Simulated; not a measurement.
**Molecular dynamics of AlSi₂H₆O₂F (part 1 of 5)**

AlSi₂H₆O₂F, computed with RHF/6-31G.

It belongs to a series of runs on one base structure; here: dynamics from the start. Figures and captions count atoms from 1; the log counts them from 0 in places.

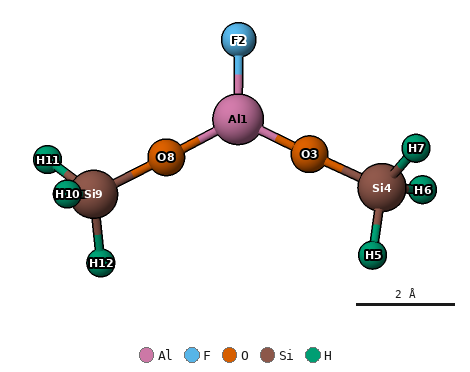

**Figure 1.** The input geometry (ball-and-stick view, seen at a tilt; atoms are numbered from 1 in the order of the input). Sticks mark near contacts.

The input:
```yaml
crystal:
  periodic: [false, false, false]
  atoms:
    - { symbol: Al, position_ang: [-0.010975, -0.265688, 0.016278] }
    - { symbol: F, position_ang: [0.162777, 0.928054, 1.195441] }
    - { symbol: O, position_ang: [1.381192, -0.863369, -0.689483] }
    - { symbol: Si, position_ang: [2.79776, -1.434838, -1.379512] }
    - { symbol: H, position_ang: [2.490671, -2.58939, -2.27208] }
    - { symbol: H, position_ang: [3.437173, -0.35339, -2.181788] }
    - { symbol: H, position_ang: [3.736303, -1.878669, -0.309964] }
    - { symbol: O, position_ang: [-1.561481, -0.76475, -0.357735] }
    - { symbol: Si, position_ang: [-3.126311, -1.24936, -0.712526] }
    - { symbol: H, position_ang: [-3.463838, -2.46642, 0.079599] }
    - { symbol: H, position_ang: [-4.084605, -0.159386, -0.374231] }
    - { symbol: H, position_ang: [-3.235565, -1.564595, -2.165999] }
basis:
  gaussian: { orbitals: "6-31G" }
hamiltonian:
  xc: hf
md:
  timestep: 0.5
  n_steps: 150
  ensemble: nve
  temperature: 50.0
  initial_velocities: maxwell_boltzmann
  seed: 390664
```

Machine: 1 thread of Arm Neoverse V1, 24 GiB of memory available, shared host.

Run as:
```bash
dft run input.yaml --threads 1 --pin off --max-ram 2048MiB --backend cpu --events-out ev --progress --plain --runs-dir out
```

The program's output:
```
Engine: dft, aarch64-unknown-linux-gnu
Functional definition: HF
  exchange = exact_x
  correlation = 0
929 factors; integrals over basis functions are off by at most 1.6e-4 eV
mean field evaluation 1: about -29177.8109 eV, gradient 5.4e1 eV
mean field evaluation 2: about -29178.0054 eV, gradient 5.5e1 eV
mean field evaluation 4: about -29183.5031 eV, gradient 2.6e0 eV
mean field evaluation 8: about -29183.5569 eV, gradient 6.7e-2 eV
mean field -29183.55697665 eV, -1072.4759375664 hartree, gradient 7.2e-5 eV, S^2 0.000000; 0 other end points of the search recorded, 0 dependent functions left out
the calculation of the forces begins
reference -29183.55697665 eV, -1072.4759375664 hartree; 36, 36 occupied and 42, 42 virtual orbitals, 929 factors
md step     0: t =     0.00 fs  T =    50.0 K  F+E_penalty+E_count = -29183.55697665 eV  E_kin = 0.064630 eV  conserved = -29183.49234665 eV  (35 SCF iters)
these checks for a lower state are left out or cut short: starts, cluster_reference, orbital_swaps, neighbouring_geometries, increment
929 factors; integrals over basis functions are off by at most 1.6e-4 eV
mean field evaluation 16: about -29183.5564 eV, gradient 2.8e-3 eV
mean field -29183.55642835 eV, -1072.4759174167 hartree, gradient 1.2e-5 eV, S^2 0.000000; 0 other end points of the search recorded, 0 dependent functions left out
the calculation of the forces begins
reference -29183.55642835 eV, -1072.4759174167 hartree; 36, 36 occupied and 42, 42 virtual orbitals, 929 factors
md step     1: t =     0.50 fs  T =    49.6 K  F+E_penalty+E_count = -29183.55642835 eV  E_kin = 0.064085 eV  conserved = -29183.49234298 eV  (35 SCF iters)
[... from here on the SCF iterations and repeated set-up lines of each step are left out, up to the last step ...]
md step     2: t =     1.00 fs  T =    48.3 K  F+E_penalty+E_count = -29183.55476015 eV  E_kin = 0.062429 eV  conserved = -29183.49233088 eV  (36 SCF iters)
md step     3: t =     1.50 fs  T =    46.3 K  F+E_penalty+E_count = -29183.55216546 eV  E_kin = 0.059853 eV  conserved = -29183.49231223 eV  (36 SCF iters)
md step     4: t =     2.00 fs  T =    43.8 K  F+E_penalty+E_count = -29183.54894096 eV  E_kin = 0.056651 eV  conserved = -29183.49229001 eV  (36 SCF iters)
md step     5: t =     2.50 fs  T =    41.1 K  F+E_penalty+E_count = -29183.54543846 eV  E_kin = 0.053170 eV  conserved = -29183.49226804 eV  (36 SCF iters)
md step     6: t =     3.00 fs  T =    38.5 K  F+E_penalty+E_count = -29183.54200595 eV  E_kin = 0.049756 eV  conserved = -29183.49224992 eV  (36 SCF iters)
md step     7: t =     3.50 fs  T =    36.1 K  F+E_penalty+E_count = -29183.53893044 eV  E_kin = 0.046692 eV  conserved = -29183.49223844 eV  (36 SCF iters)
md step     8: t =     4.00 fs  T =    34.2 K  F+E_penalty+E_count = -29183.53639369 eV  E_kin = 0.044159 eV  conserved = -29183.49223508 eV  (36 SCF iters)
md step     9: t =     4.50 fs  T =    32.7 K  F+E_penalty+E_count = -29183.53444979 eV  E_kin = 0.042210 eV  conserved = -29183.49223954 eV  (36 SCF iters)
md step    10: t =     5.00 fs  T =    31.5 K  F+E_penalty+E_count = -29183.53302936 eV  E_kin = 0.040779 eV  conserved = -29183.49224998 eV  (36 SCF iters)
md step    11: t =     5.50 fs  T =    30.7 K  F+E_penalty+E_count = -29183.53196826 eV  E_kin = 0.039705 eV  conserved = -29183.49226345 eV  (36 SCF iters)
md step    12: t =     6.00 fs  T =    30.0 K  F+E_penalty+E_count = -29183.53105366 eV  E_kin = 0.038777 eV  conserved = -29183.49227657 eV  (36 SCF iters)
md step    13: t =     6.50 fs  T =    29.2 K  F+E_penalty+E_count = -29183.53007711 eV  E_kin = 0.037791 eV  conserved = -29183.49228632 eV  (36 SCF iters)
md step    14: t =     7.00 fs  T =    28.3 K  F+E_penalty+E_count = -29183.52888277 eV  E_kin = 0.036592 eV  conserved = -29183.49229039 eV  (36 SCF iters)
md step    15: t =     7.50 fs  T =    27.2 K  F+E_penalty+E_count = -29183.52740263 eV  E_kin = 0.035115 eV  conserved = -29183.49228798 eV  (36 SCF iters)
md step    16: t =     8.00 fs  T =    25.8 K  F+E_penalty+E_count = -29183.52567133 eV  E_kin = 0.033392 eV  conserved = -29183.49227955 eV  (36 SCF iters)
md step    17: t =     8.50 fs  T =    24.4 K  F+E_penalty+E_count = -29183.52382009 eV  E_kin = 0.031554 eV  conserved = -29183.49226658 eV  (36 SCF iters)
md step    18: t =     9.00 fs  T =    23.1 K  F+E_penalty+E_count = -29183.52205224 eV  E_kin = 0.029801 eV  conserved = -29183.49225153 eV  (36 SCF iters)
md step    19: t =     9.50 fs  T =    21.9 K  F+E_penalty+E_count = -29183.52060475 eV  E_kin = 0.028368 eV  conserved = -29183.49223722 eV  (58 SCF iters)
md step    20: t =    10.00 fs  T =    21.3 K  F+E_penalty+E_count = -29183.51970348 eV  E_kin = 0.027477 eV  conserved = -29183.49222634 eV  (35 SCF iters)
md step    21: t =    10.50 fs  T =    21.1 K  F+E_penalty+E_count = -29183.51951965 eV  E_kin = 0.027298 eV  conserved = -29183.49222118 eV  (36 SCF iters)
md step    22: t =    11.00 fs  T =    21.6 K  F+E_penalty+E_count = -29183.52013438 eV  E_kin = 0.027911 eV  conserved = -29183.49222306 eV  (36 SCF iters)
md step    23: t =    11.50 fs  T =    22.7 K  F+E_penalty+E_count = -29183.52151748 eV  E_kin = 0.029285 eV  conserved = -29183.49223219 eV  (36 SCF iters)
md step    24: t =    12.00 fs  T =    24.2 K  F+E_penalty+E_count = -29183.52352374 eV  E_kin = 0.031276 eV  conserved = -29183.49224765 eV  (36 SCF iters)
md step    25: t =    12.50 fs  T =    26.0 K  F+E_penalty+E_count = -29183.52590787 eV  E_kin = 0.033640 eV  conserved = -29183.49226738 eV  (36 SCF iters)
md step    26: t =    13.00 fs  T =    27.9 K  F+E_penalty+E_count = -29183.52835662 eV  E_kin = 0.036068 eV  conserved = -29183.49228875 eV  (36 SCF iters)
md step    27: t =    13.50 fs  T =    29.6 K  F+E_penalty+E_count = -29183.53053238 eV  E_kin = 0.038224 eV  conserved = -29183.49230840 eV  (36 SCF iters)
md step    28: t =    14.00 fs  T =    30.8 K  F+E_penalty+E_count = -29183.53212402 eV  E_kin = 0.039801 eV  conserved = -29183.49232345 eV  (35 SCF iters)
md step    29: t =    14.50 fs  T =    31.4 K  F+E_penalty+E_count = -29183.53289425 eV  E_kin = 0.040563 eV  conserved = -29183.49233148 eV  (35 SCF iters)
md step    30: t =    15.00 fs  T =    31.2 K  F+E_penalty+E_count = -29183.53271739 eV  E_kin = 0.040386 eV  conserved = -29183.49233112 eV  (36 SCF iters)
md step    31: t =    15.50 fs  T =    30.4 K  F+E_penalty+E_count = -29183.53159997 eV  E_kin = 0.039277 eV  conserved = -29183.49232259 eV  (36 SCF iters)
md step    32: t =    16.00 fs  T =    28.9 K  F+E_penalty+E_count = -29183.52967862 eV  E_kin = 0.037371 eV  conserved = -29183.49230728 eV  (36 SCF iters)
md step    33: t =    16.50 fs  T =    27.0 K  F+E_penalty+E_count = -29183.52719627 eV  E_kin = 0.034908 eV  conserved = -29183.49228799 eV  (36 SCF iters)
md step    34: t =    17.00 fs  T =    24.9 K  F+E_penalty+E_count = -29183.52445831 eV  E_kin = 0.032190 eV  conserved = -29183.49226820 eV  (36 SCF iters)
md step    35: t =    17.50 fs  T =    22.8 K  F+E_penalty+E_count = -29183.52177769 eV  E_kin = 0.029526 eV  conserved = -29183.49225145 eV  (35 SCF iters)
md step    36: t =    18.00 fs  T =    21.0 K  F+E_penalty+E_count = -29183.51941914 eV  E_kin = 0.027179 eV  conserved = -29183.49224064 eV  (36 SCF iters)
md step    37: t =    18.50 fs  T =    19.6 K  F+E_penalty+E_count = -29183.51755399 eV  E_kin = 0.025317 eV  conserved = -29183.49223733 eV  (36 SCF iters)
md step    38: t =    19.00 fs  T =    18.6 K  F+E_penalty+E_count = -29183.51623516 eV  E_kin = 0.023994 eV  conserved = -29183.49224153 eV  (36 SCF iters)
md step    39: t =    19.50 fs  T =    17.9 K  F+E_penalty+E_count = -29183.51539716 eV  E_kin = 0.023145 eV  conserved = -29183.49225168 eV  (36 SCF iters)
md step    40: t =    20.00 fs  T =    17.5 K  F+E_penalty+E_count = -29183.51488035 eV  E_kin = 0.022615 eV  conserved = -29183.49226506 eV  (36 SCF iters)
md step    41: t =    20.50 fs  T =    17.2 K  F+E_penalty+E_count = -29183.51447372 eV  E_kin = 0.022195 eV  conserved = -29183.49227846 eV  (36 SCF iters)
md step    42: t =    21.00 fs  T =    16.8 K  F+E_penalty+E_count = -29183.51396584 eV  E_kin = 0.021677 eV  conserved = -29183.49228869 eV  (36 SCF iters)
md step    43: t =    21.50 fs  T =    16.2 K  F+E_penalty+E_count = -29183.51319395 eV  E_kin = 0.020900 eV  conserved = -29183.49229349 eV  (35 SCF iters)
md step    44: t =    22.00 fs  T =    15.3 K  F+E_penalty+E_count = -29183.51208063 eV  E_kin = 0.019789 eV  conserved = -29183.49229169 eV  (36 SCF iters)
md step    45: t =    22.50 fs  T =    14.2 K  F+E_penalty+E_count = -29183.51065249 eV  E_kin = 0.018369 eV  conserved = -29183.49228345 eV  (36 SCF iters)
md step    46: t =    23.00 fs  T =    13.0 K  F+E_penalty+E_count = -29183.50903806 eV  E_kin = 0.016768 eV  conserved = -29183.49227014 eV  (36 SCF iters)
md step    47: t =    23.50 fs  T =    11.8 K  F+E_penalty+E_count = -29183.50744656 eV  E_kin = 0.015193 eV  conserved = -29183.49225403 eV  (36 SCF iters)
md step    48: t =    24.00 fs  T =    10.7 K  F+E_penalty+E_count = -29183.50613202 eV  E_kin = 0.013894 eV  conserved = -29183.49223791 eV  (36 SCF iters)
md step    49: t =    24.50 fs  T =    10.2 K  F+E_penalty+E_count = -29183.50534930 eV  E_kin = 0.013125 eV  conserved = -29183.49222460 eV  (36 SCF iters)
md step    50: t =    25.00 fs  T =    10.1 K  F+E_penalty+E_count = -29183.50530925 eV  E_kin = 0.013093 eV  conserved = -29183.49221644 eV  (36 SCF iters)
md step    51: t =    25.50 fs  T =    10.8 K  F+E_penalty+E_count = -29183.50614072 eV  E_kin = 0.013926 eV  conserved = -29183.49221509 eV  (35 SCF iters)
md step    52: t =    26.00 fs  T =    12.1 K  F+E_penalty+E_count = -29183.50786473 eV  E_kin = 0.015644 eV  conserved = -29183.49222110 eV  (58 SCF iters)
md step    53: t =    26.50 fs  T =    14.0 K  F+E_penalty+E_count = -29183.51038558 eV  E_kin = 0.018152 eV  conserved = -29183.49223388 eV  (36 SCF iters)
md step    54: t =    27.00 fs  T =    16.4 K  F+E_penalty+E_count = -29183.51350037 eV  E_kin = 0.021249 eV  conserved = -29183.49225175 eV  (36 SCF iters)
md step    55: t =    27.50 fs  T =    19.1 K  F+E_penalty+E_count = -29183.51692605 eV  E_kin = 0.024654 eV  conserved = -29183.49227225 eV  (36 SCF iters)
md step    56: t =    28.00 fs  T =    21.7 K  F+E_penalty+E_count = -29183.52033964 eV  E_kin = 0.028047 eV  conserved = -29183.49229215 eV  (36 SCF iters)
md step    57: t =    28.50 fs  T =    24.1 K  F+E_penalty+E_count = -29183.52342691 eV  E_kin = 0.031118 eV  conserved = -29183.49230850 eV  (35 SCF iters)
md step    58: t =    29.00 fs  T =    26.0 K  F+E_penalty+E_count = -29183.52593005 eV  E_kin = 0.033611 eV  conserved = -29183.49231882 eV  (35 SCF iters)
md step    59: t =    29.50 fs  T =    27.4 K  F+E_penalty+E_count = -29183.52768736 eV  E_kin = 0.035366 eV  conserved = -29183.49232152 eV  (36 SCF iters)
md step    60: t =    30.00 fs  T =    28.1 K  F+E_penalty+E_count = -29183.52865741 eV  E_kin = 0.036341 eV  conserved = -29183.49231646 eV  (36 SCF iters)
md step    61: t =    30.50 fs  T =    28.3 K  F+E_penalty+E_count = -29183.52892193 eV  E_kin = 0.036617 eV  conserved = -29183.49230475 eV  (36 SCF iters)
md step    62: t =    31.00 fs  T =    28.1 K  F+E_penalty+E_count = -29183.52866697 eV  E_kin = 0.036378 eV  conserved = -29183.49228887 eV  (36 SCF iters)
md step    63: t =    31.50 fs  T =    27.8 K  F+E_penalty+E_count = -29183.52814368 eV  E_kin = 0.035872 eV  conserved = -29183.49227205 eV  (35 SCF iters)
md step    64: t =    32.00 fs  T =    27.4 K  F+E_penalty+E_count = -29183.52761694 eV  E_kin = 0.035359 eV  conserved = -29183.49225780 eV  (36 SCF iters)
md step    65: t =    32.50 fs  T =    27.1 K  F+E_penalty+E_count = -29183.52731110 eV  E_kin = 0.035062 eV  conserved = -29183.49224902 eV  (36 SCF iters)
md step    66: t =    33.00 fs  T =    27.2 K  F+E_penalty+E_count = -29183.52736476 eV  E_kin = 0.035117 eV  conserved = -29183.49224738 eV  (36 SCF iters)
md step    67: t =    33.50 fs  T =    27.5 K  F+E_penalty+E_count = -29183.52780412 eV  E_kin = 0.035551 eV  conserved = -29183.49225302 eV  (36 SCF iters)
md step    68: t =    34.00 fs  T =    28.1 K  F+E_penalty+E_count = -29183.52854094 eV  E_kin = 0.036276 eV  conserved = -29183.49226492 eV  (35 SCF iters)
md step    69: t =    34.50 fs  T =    28.7 K  F+E_penalty+E_count = -29183.52939298 eV  E_kin = 0.037113 eV  conserved = -29183.49227971 eV  (36 SCF iters)
md step    70: t =    35.00 fs  T =    29.3 K  F+E_penalty+E_count = -29183.53012723 eV  E_kin = 0.037833 eV  conserved = -29183.49229448 eV  (36 SCF iters)
md step    71: t =    35.50 fs  T =    29.6 K  F+E_penalty+E_count = -29183.53050946 eV  E_kin = 0.038203 eV  conserved = -29183.49230614 eV  (36 SCF iters)
md step    72: t =    36.00 fs  T =    29.4 K  F+E_penalty+E_count = -29183.53035439 eV  E_kin = 0.038042 eV  conserved = -29183.49231218 eV  (36 SCF iters)
md step    73: t =    36.50 fs  T =    28.8 K  F+E_penalty+E_count = -29183.52956512 eV  E_kin = 0.037254 eV  conserved = -29183.49231127 eV  (36 SCF iters)
md step    74: t =    37.00 fs  T =    27.7 K  F+E_penalty+E_count = -29183.52815478 eV  E_kin = 0.035852 eV  conserved = -29183.49230327 eV  (36 SCF iters)
md step    75: t =    37.50 fs  T =    26.3 K  F+E_penalty+E_count = -29183.52624809 eV  E_kin = 0.033959 eV  conserved = -29183.49228943 eV  (36 SCF iters)
md step    76: t =    38.00 fs  T =    24.6 K  F+E_penalty+E_count = -29183.52406268 eV  E_kin = 0.031791 eV  conserved = -29183.49227190 eV  (36 SCF iters)
md step    77: t =    38.50 fs  T =    22.9 K  F+E_penalty+E_count = -29183.52187519 eV  E_kin = 0.029622 eV  conserved = -29183.49225343 eV  (35 SCF iters)
md step    78: t =    39.00 fs  T =    21.5 K  F+E_penalty+E_count = -29183.51997758 eV  E_kin = 0.027741 eV  conserved = -29183.49223691 eV  (36 SCF iters)
md step    79: t =    39.50 fs  T =    20.4 K  F+E_penalty+E_count = -29183.51863119 eV  E_kin = 0.026406 eV  conserved = -29183.49222493 eV  (37 SCF iters)
md step    80: t =    40.00 fs  T =    20.0 K  F+E_penalty+E_count = -29183.51802570 eV  E_kin = 0.025806 eV  conserved = -29183.49221935 eV  (36 SCF iters)
md step    81: t =    40.50 fs  T =    20.1 K  F+E_penalty+E_count = -29183.51824929 eV  E_kin = 0.026028 eV  conserved = -29183.49222107 eV  (37 SCF iters)
md step    82: t =    41.00 fs  T =    20.9 K  F+E_penalty+E_count = -29183.51927463 eV  E_kin = 0.027045 eV  conserved = -29183.49222981 eV  (37 SCF iters)
md step    83: t =    41.50 fs  T =    22.2 K  F+E_penalty+E_count = -29183.52096323 eV  E_kin = 0.028719 eV  conserved = -29183.49224419 eV  (37 SCF iters)
md step    84: t =    42.00 fs  T =    23.8 K  F+E_penalty+E_count = -29183.52308744 eV  E_kin = 0.030826 eV  conserved = -29183.49226190 eV  (37 SCF iters)
md step    85: t =    42.50 fs  T =    25.6 K  F+E_penalty+E_count = -29183.52536719 eV  E_kin = 0.033087 eV  conserved = -29183.49228007 eV  (58 SCF iters)
md step    86: t =    43.00 fs  T =    27.2 K  F+E_penalty+E_count = -29183.52751570 eV  E_kin = 0.035220 eV  conserved = -29183.49229571 eV  (37 SCF iters)
md step    87: t =    43.50 fs  T =    28.6 K  F+E_penalty+E_count = -29183.52928687 eV  E_kin = 0.036981 eV  conserved = -29183.49230629 eV  (37 SCF iters)
md step    88: t =    44.00 fs  T =    29.6 K  F+E_penalty+E_count = -29183.53051581 eV  E_kin = 0.038206 eV  conserved = -29183.49230999 eV  (36 SCF iters)
md step    89: t =    44.50 fs  T =    30.0 K  F+E_penalty+E_count = -29183.53114586 eV  E_kin = 0.038839 eV  conserved = -29183.49230638 eV  (36 SCF iters)
md step    90: t =    45.00 fs  T =    30.1 K  F+E_penalty+E_count = -29183.53123537 eV  E_kin = 0.038939 eV  conserved = -29183.49229641 eV  (37 SCF iters)
md step    91: t =    45.50 fs  T =    29.9 K  F+E_penalty+E_count = -29183.53094285 eV  E_kin = 0.038661 eV  conserved = -29183.49228235 eV  (37 SCF iters)
md step    92: t =    46.00 fs  T =    29.6 K  F+E_penalty+E_count = -29183.53049169 eV  E_kin = 0.038225 eV  conserved = -29183.49226715 eV  (37 SCF iters)
md step    93: t =    46.50 fs  T =    29.3 K  F+E_penalty+E_count = -29183.53012189 eV  E_kin = 0.037868 eV  conserved = -29183.49225422 eV  (37 SCF iters)
md step    94: t =    47.00 fs  T =    29.2 K  F+E_penalty+E_count = -29183.53003706 eV  E_kin = 0.037791 eV  conserved = -29183.49224655 eV  (37 SCF iters)
md step    95: t =    47.50 fs  T =    29.5 K  F+E_penalty+E_count = -29183.53035863 eV  E_kin = 0.038113 eV  conserved = -29183.49224595 eV  (37 SCF iters)
md step    96: t =    48.00 fs  T =    30.1 K  F+E_penalty+E_count = -29183.53109703 eV  E_kin = 0.038844 eV  conserved = -29183.49225265 eV  (37 SCF iters)
md step    97: t =    48.50 fs  T =    30.9 K  F+E_penalty+E_count = -29183.53214678 eV  E_kin = 0.039881 eV  conserved = -29183.49226548 eV  (37 SCF iters)
md step    98: t =    49.00 fs  T =    31.7 K  F+E_penalty+E_count = -29183.53330531 eV  E_kin = 0.041023 eV  conserved = -29183.49228195 eV  (37 SCF iters)
md step    99: t =    49.50 fs  T =    32.5 K  F+E_penalty+E_count = -29183.53431226 eV  E_kin = 0.042013 eV  conserved = -29183.49229884 eV  (37 SCF iters)
md step   100: t =    50.00 fs  T =    32.9 K  F+E_penalty+E_count = -29183.53490018 eV  E_kin = 0.042587 eV  conserved = -29183.49231288 eV  (36 SCF iters)
md step   101: t =    50.50 fs  T =    32.9 K  F+E_penalty+E_count = -29183.53484616 eV  E_kin = 0.042525 eV  conserved = -29183.49232137 eV  (36 SCF iters)
md step   102: t =    51.00 fs  T =    32.3 K  F+E_penalty+E_count = -29183.53401445 eV  E_kin = 0.041692 eV  conserved = -29183.49232268 eV  (36 SCF iters)
md step   103: t =    51.50 fs  T =    31.0 K  F+E_penalty+E_count = -29183.53238264 eV  E_kin = 0.040066 eV  conserved = -29183.49231646 eV  (36 SCF iters)
```

Time and hardware: the run behind this (12 atoms in its input) took 5.9 min (wall time) on one thread of Arm Neoverse V1. The machine was shared, and the program was a development build.
